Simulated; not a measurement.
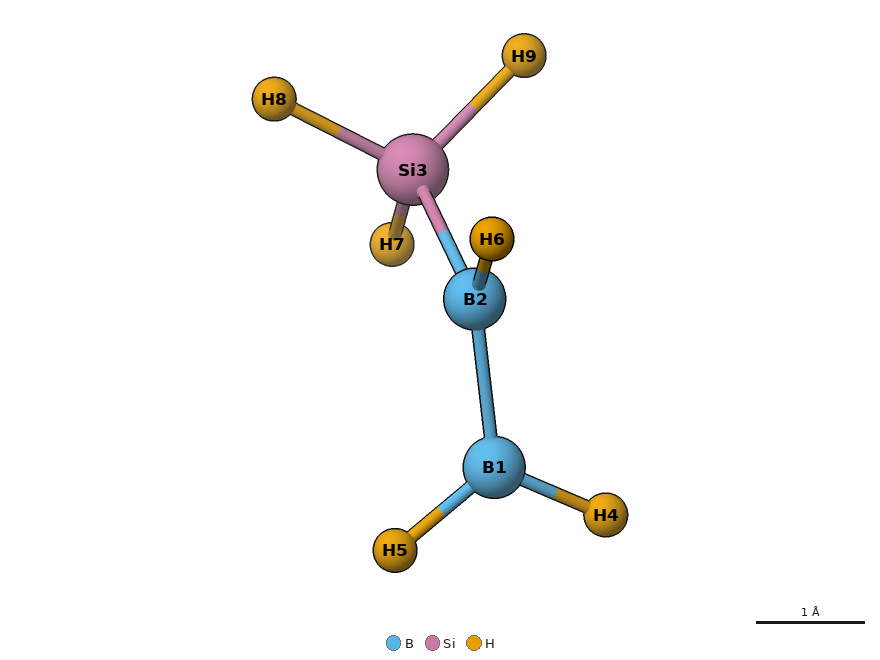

Numbered structure. The computed structure is the end point of a PBE0-D4/def2-TZVP optimisation. No frequency run is at hand to confirm it as a minimum.

Give the bond lengths.

```
  bond  length (Å)   order
 B1–B2       1.608  single
 B1–H4       1.201  single
 B1–H5       1.201  single
B2–Si3       2.025  single
 B2–H6       1.197  single
Si3–H7       1.487  single
Si3–H8       1.491  single
Si3–H9       1.490  single
```

Cost: the PBE0-D4/def2-TZVP relaxation behind this (9 atoms in its input) took 20 s of wall time on 2 threads of Arm Neoverse V2. The host was shared with other jobs. The program was a development build.
